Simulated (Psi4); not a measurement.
## CF3: single-point calculation

- system: CF3, multiplicity 2, SMILES F[C](F)F
- method: SVWN5/def2-SVPD, UKS (Psi4 1.11)

The geometry comes from this level: PBE0-D4/def2-TZVP.

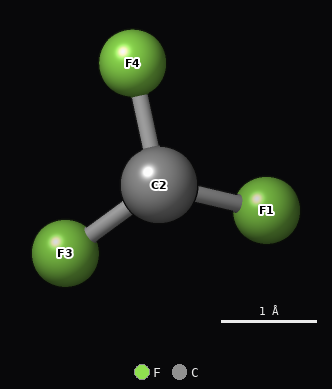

*The input geometry (ball-and-stick view, seen at a tilt; atoms are numbered from 1 in the order of the input).*

**Key numbers**

```json
{"quantity": "outcome", "value": "converged"}
{"quantity": "total energy", "value": "−335.108082 hartree"}
{"quantity": "basis functions", "value": "89"}
{"quantity": "⟨S²⟩", "value": "0.751"}
{"quantity": "dipole moment", "value": "0.17 D"}
{"quantity": "hardware", "value": "1 thread of Intel Xeon (Granite Rapids), 12 GiB of memory available, shared host"}
{"quantity": "wall time", "value": "8.7 s"}
{"quantity": "peak memory", "value": "0.47 GiB"}
```

**Input (calc.py)**
```python
import psi4

psi4.set_memory(1600000000)
psi4.set_num_threads(1)
psi4.set_output_file('cf3.out', False)

with open('cf3.xyz') as f:
    atoms = ''.join(f.readlines()[2:])
geom = psi4.geometry('0 2\n' + atoms + 'symmetry c1')

options = {'basis': 'def2-SVPD', 'reference': 'uks', 'puream': True, 'e_convergence': 1e-09, 'd_convergence': 1e-08, 'scf_type': 'pk', 'dft_radial_points': 99, 'dft_spherical_points': 590, 'maxiter': 100}
psi4.set_options(options)

E, wfn = psi4.energy('scf', dft_functional={"name": "SVWN5", "x_functionals": {"LDA_X": {}}, "c_functionals": {"LDA_C_VWN": {}}}, return_wfn=True)
psi4.oeprop(wfn, 'MULLIKEN_CHARGES', 'WIBERG_LOWDIN_INDICES', 'LOWDIN_CHARGES', title='SCF')
print(f'scf energy: {E:.10f} Eh')
```

**File cf3.xyz**
```
4
CF3
F     -1.227500     0.024900     0.265400
C     -0.039500    -0.059500    -0.286700
F      0.658900    -1.044900     0.227300
F      0.608100     1.079500    -0.205900
```

Command:
```bash
python calc.py
```

**What the program printed**
```
Psi4 1.11 release

   => Loading Basis Set <=

    Name: DEF2-SVPD
    Role: ORBITAL
    Keyword: BASIS

         ---------------------------------------------------------
                                   SCF
                              UKS Reference
                        1 Threads,   1525 MiB Core
         ---------------------------------------------------------

  ==> Geometry <==

    Molecular point group: c1
    Full point group: C1

    Geometry (in Angstrom), charge = 0, multiplicity = 2:

       Center              X                  Y                   Z               Mass
    ------------   -----------------  -----------------  -----------------  -----------------
         F           -1.231506610415     0.018864726084     0.236291572879    18.998403162730
         C           -0.043506610415    -0.065535273916    -0.315808427121    12.000000000000
         F            0.654893389585    -1.050935273916     0.198191572879    18.998403162730
         F            0.604093389585     1.073464726084    -0.235008427121    18.998403162730

  Running in c1 symmetry.

  Rotational constants: A =      0.36476  B =      0.36467  C =      0.18864 [cm^-1]
  Rotational constants: A =  10935.35879  B =  10932.44683  C =   5655.21106 [MHz]
  Nuclear repulsion =  124.596026532847389

  Charge       = 0
  Multiplicity = 2
  Electrons    = 33
  Nalpha       = 17
  Nbeta        = 16

  ==> Algorithm <==

  SCF Algorithm Type is PK.
  DIIS enabled.
  MOM disabled.
  Fractional occupation disabled.
  Guess Type is SAD.
  Energy threshold   = 1.00e-09
  Density threshold  = 1.00e-08
  Integral threshold = 1.00e-12

  ==> Primary Basis <==

  Basis Set: DEF2-SVPD
    Blend: DEF2-SVPD
    Number of shells: 35
    Number of basis functions: 89
    Number of Cartesian functions: 97
    Spherical Harmonics?: true
    Max angular momentum: 2

  ==> DFT Potential <==

   => LibXC <=

    Version 7.1.2

   => Composite Functional: SVWN5 <=

    Slater exchange
    Vosko, Wilk & Nusair (VWN5)

    Deriv               =              1
    GGA                 =          FALSE
    Meta                =          FALSE

    Exchange Hybrid     =          FALSE
    MP2 Hybrid          =          FALSE

   => Exchange Functionals <=

    1.0000         XC_LDA_X

   => Correlation Functionals <=

    1.0000     XC_LDA_C_VWN

   => LibXC Density Thresholds  <==

    XC_LDA_C_VWN:  1.00E-15
    XC_LDA_X:  1.00E-15

   => Molecular Quadrature <=

    Radial Scheme          =       TREUTLER
    Pruning Scheme         =           NONE
    Nuclear Scheme         =       TREUTLER

    Blocking Scheme        =         OCTREE
    BS radius alpha        =              1
    Pruning alpha          =              1
    Radial Points          =             99
    Spherical Points       =            590
    Total Points           =         228070
    Total Blocks           =           1717
    Max Points             =            256
    Max Functions          =             88
    Weights Tolerance      =       1.00E-15

  ==> Integral Setup <==

  Using in-core PK algorithm.
   Calculation information:
      Number of atoms:                   4
      Number of AO shells:              35
      Number of primitives:             59
      Number of atomic orbitals:        97
      Number of basis functions:        89

      Integral cutoff                 1.00e-12
      Number of threads:                 1

  Performing in-core PK
  Using 16044030 doubles for integral storage.
  We computed 196498 shell quartets total.
  Whereas there are 198765 unique shell quartets.

  ==> DiskJK: Disk-Based J/K Matrices <==

    J tasked:                  Yes
    K tasked:                   No
    wK tasked:                  No
    Memory [MiB]:             1006
    Schwarz Cutoff:          1E-12

  Cached 100.0% of DFT collocation blocks in 0.135 [GiB].

  Minimum eigenvalue in the overlap matrix is 1.2923847230E-03.
  Reciprocal condition number of the overlap matrix is 1.8846374500E-04.
    Using symmetric orthogonalization.

  ==> Pre-Iterations <==

  SCF Guess: Superposition of Atomic Densities via on-the-fly atomic UHF (no occupation information).

   -------------------------
    Irrep   Nso     Nmo
   -------------------------
     A         89      89
   -------------------------
    Total      89      89
   -------------------------

  ==> Iterations <==

                        Total Energy        Delta E     RMS |[F,P]|

   @UKS iter SAD:  -335.07948770895189   -3.35079e+02   0.00000e+00
   @UKS iter   1:  -335.06482605990180    1.46616e-02   4.17155e-03 ADIIS/DIIS
   @UKS iter   2:  -335.00310518567932    6.17209e-02   6.65445e-03 ADIIS/DIIS
   @UKS iter   3:  -335.10546171921737   -1.02357e-01   8.66569e-04 ADIIS/DIIS
   @UKS iter   4:  -335.10804197984066   -2.58026e-03   1.12514e-04 ADIIS/DIIS
   @UKS iter   5:  -335.10808046944777   -3.84896e-05   2.05144e-05 DIIS
   @UKS iter   6:  -335.10808188655022   -1.41710e-06   3.71270e-06 DIIS
   @UKS iter   7:  -335.10808192941471   -4.28645e-08   1.38485e-06 DIIS
   @UKS iter   8:  -335.10808192917227    2.42437e-10   1.56852e-06 DIIS
   @UKS iter   9:  -335.10808193547803   -6.30575e-09   1.18535e-07 DIIS
   @UKS iter  10:  -335.10808193552509   -4.70664e-11   8.93955e-09 DIIS
  Energy and wave function converged.

  ==> Post-Iterations <==

   Electrons on quadrature grid:
      Nalpha   =   16.9999999830 ; deviation = -1.696e-08
      Nbeta    =   15.9999999818 ; deviation = -1.823e-08
      Ntotal   =   32.9999999648 ; deviation = -3.519e-08

   @Spin Contamination Metric:   9.689118362E-04
   @S^2 Expected:                7.500000000E-01
   @S^2 Observed:                7.509689118E-01
   @S   Expected:                5.000000000E-01
   @S   Observed:                5.000000000E-01

    Orbital Energies [Eh]
    ---------------------

    Alpha Occupied:

       1A    -24.178895     2A    -24.178863     3A    -24.178778
       4A    -10.048228     5A     -1.239801     6A     -1.150962
       7A     -1.150901     8A     -0.656394     9A     -0.582785
      10A     -0.582760    11A     -0.540460    12A     -0.455336
      13A     -0.455321    14A     -0.423706    15A     -0.423676
      16A     -0.395872    17A     -0.227822

    Alpha Virtual:

      18A      0.014758    19A      0.064109    20A      0.064134
      21A      0.082913    22A      0.122878    23A      0.122929
      24A      0.134423    25A      0.148880    26A      0.148889
      27A      0.163472    28A      0.168892    29A      0.168903
      30A      0.243343    31A      0.260977    32A      0.299258
      33A      0.299270    34A      0.345799    35A      0.364703
      36A      0.364731    37A      0.425926    38A      0.425934
      39A      0.530044    40A      0.561734    41A      0.575043
      42A      0.576093    43A      0.576103    44A      0.635187
      45A      0.635207    46A      0.684935    47A      0.684970
      48A      0.688302    49A      0.706132    50A      0.706149
      51A      0.729993    52A      0.743987    53A      0.744032
      54A      0.793542    55A      0.925719    56A      0.925759
      57A      0.994247    58A      1.360608    59A      1.360611
      60A      1.442938    61A      1.533233    62A      1.533333
      63A      1.608414    64A      1.630081    65A      1.772068
      66A      1.772085    67A      1.958792    68A      1.986323
      69A      1.986336    70A      2.039371    71A      2.039514
      72A      2.072563    73A      2.072616    74A      2.086166
      75A      3.109254    76A      3.166709    77A      3.166741
      78A      3.175494    79A      3.181840    80A      3.183312
      81A      3.183330    82A      3.219623    83A      3.219671
      84A      3.305001    85A      3.557940    86A      3.558080
      87A      3.700903    88A      3.828727    89A      3.828863

    Beta Occupied:

       1A    -24.175399     2A    -24.175367     3A    -24.175284
       4A    -10.032138     5A     -1.231774     6A     -1.143803
       7A     -1.143742     8A     -0.646240     9A     -0.573838
      10A     -0.573814    11A     -0.516057    12A     -0.449403
      13A     -0.449388    14A     -0.416843    15A     -0.416811
      16A     -0.392233

    Beta Virtual:

      17A     -0.159770    18A      0.021728    19A      0.070722
      20A      0.070736    21A      0.091364    22A      0.134439
      23A      0.134473    24A      0.144748    25A      0.154123
      26A      0.154137    27A      0.168326    28A      0.176838
      29A      0.176871    30A      0.243968    31A      0.265508
      32A      0.307659    33A      0.307672    34A      0.352044
      35A      0.368967    36A      0.368998    37A      0.432582
      38A      0.432589    39A      0.562947    40A      0.564318
      41A      0.581160    42A      0.581172    43A      0.585303
      44A      0.640149    45A      0.640165    46A      0.689401
      47A      0.689436    48A      0.690852    49A      0.709939
      50A      0.709956    51A      0.748086    52A      0.748131
      53A      0.748467    54A      0.794247    55A      0.936170
      56A      0.936210    57A      1.000464    58A      1.372882
      59A      1.372886    60A      1.465545    61A      1.538792
      62A      1.538892    63A      1.611040    64A      1.637507
      65A      1.782715    66A      1.782732    67A      1.992482
      68A      2.004956    69A      2.004976    70A      2.061529
      71A      2.061683    72A      2.086068    73A      2.086109
      74A      2.097780    75A      3.111779    76A      3.173009
      77A      3.173042    78A      3.181152    79A      3.187500
      80A      3.188213    81A      3.188232    82A      3.227914
      83A      3.227964    84A      3.312597    85A      3.566540
      86A      3.566681    87A      3.711242    88A      3.839545
      89A      3.839682

    Final Occupation by Irrep:
              A
    DOCC [    16 ]
    SOCC [     1 ]
    NA   [    17 ]
    NB   [    16 ]

  @UKS Final Energy:  -335.10808193552509

   => Energetics <=

    Nuclear Repulsion Energy =            124.5960265328473895
    One-Electron Energy =                -714.5757452620700860
    Two-Electron Energy =                 289.2753286245012987
    DFT Exchange-Correlation Energy =     -34.4036918308037158
    Empirical Dispersion Energy =           0.0000000000000000
    VV10 Nonlocal Energy =                  0.0000000000000000
    Total Energy =                       -335.1080819355250924

  UHF NO Occupations:
  HONO-2 :   15  A 1.9998921
  HONO-1 :   16  A 1.9997772
  HONO-0 :   17  A 1.0000000
  LUNO+0 :   18  A 0.0002228
  LUNO+1 :   19  A 0.0001079
  LUNO+2 :   20  A 0.0001078
  LUNO+3 :   21  A 0.0000195

Computation Completed

Properties will be evaluated at   0.000000,   0.000000,   0.000000 [a0]

Properties computed using the SCF density matrix

 Multipole Moments:

 ------------------------------------------------------------------------------------
     Multipole            Electronic (a.u.)      Nuclear  (a.u.)        Total (a.u.)
 ------------------------------------------------------------------------------------

 L = 1.  Multiply by 2.5417464519 to convert [e a0] to [Debye]
 Dipole X            :          0.0172409           -0.0259235           -0.0086827
 Dipole Y            :          0.0255977           -0.0390494           -0.0134517
 Dipole Z            :          0.1246169           -0.1881753           -0.0635585
 Magnitude           :                                                    0.0655440

 ------------------------------------------------------------------------------------

	total time  =          7 seconds =       0.12 minutes

Properties will be evaluated at   0.000000,   0.000000,   0.000000 [a0]

Properties computed using the SCF density matrix

  Mulliken Charges: (a.u.)
   Center  Symbol    Alpha    Beta     Spin     Total
       1     F     4.64697  4.61419  0.03277 -0.26116
       2     C     3.05916  2.15749  0.90168  0.78335
       3     F     4.64691  4.61413  0.03278 -0.26105
       4     F     4.64696  4.61419  0.03277 -0.26114

   Total alpha = 17.00000, Total beta = 16.00000, Total charge =  0.00000

  Lowdin Charges: (a.u.)
   Center  Symbol    Alpha    Beta     Spin     Total
       1     F     4.59339  4.45419  0.13920 -0.04758
       2     C     3.21986  2.63746  0.58240  0.14268
       3     F     4.59336  4.45415  0.13921 -0.04751
       4     F     4.59339  4.45420  0.13919 -0.04759

  Total alpha = 17.00000, Total beta = 16.00000, Total charge =  0.00000

  Wiberg Bond Indices using Orthogonal Lowdin Orbitals:

  Total Bond Index:
  Irrep: 1 Size: 4 x 4

                 1                   2                   3                   4

    1     0.00000000000000     1.80155047003659     0.39890749089181     0.39901901933783
    2     1.80155047003659     0.00000000000000     1.80177952111519     1.80152235607008
    3     0.39890749089181     1.80177952111519     0.00000000000000     0.39907558595300
    4     0.39901901933783     1.80152235607008     0.39907558595300     0.00000000000000

  Alpha Contribution:
  Irrep: 1 Size: 4 x 4

                 1                   2                   3                   4

    1     0.00000000000000     0.93504907575527     0.19409298733174     0.19414404417857
    2     0.93504907575527     0.00000000000000     0.93516938095406     0.93503318845009
    3     0.19409298733174     0.93516938095406     0.00000000000000     0.19417147366443
    4     0.19414404417857     0.93503318845009     0.19417147366443     0.00000000000000

  Beta Contribution:
  Irrep: 1 Size: 4 x 4

                 1                   2                   3                   4

    1     0.00000000000000     0.86650139428132     0.20481450356007     0.20487497515925
    2     0.86650139428132     0.00000000000000     0.86661014016113     0.86648916761999
    3     0.20481450356007     0.86661014016113     0.00000000000000     0.20490411228856
    4     0.20487497515925     0.86648916761999     0.20490411228856     0.00000000000000

  Atomic Valences:

 #  #
 Irrep: 1
      1:    2.599476980266233
      2:    5.404852347221861
      3:    2.599762597960001
      4:    2.599616961360904
```

**Standard output**
```
scf energy: -335.1080819355 Eh
```

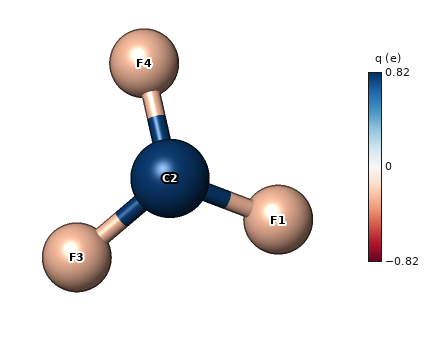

*Mulliken charges, as the colour of each atom (ball-and-stick view, seen on its broad side; atoms are numbered from 1 in the order of the input).*

By element: F −0.26 and C +0.78 e.
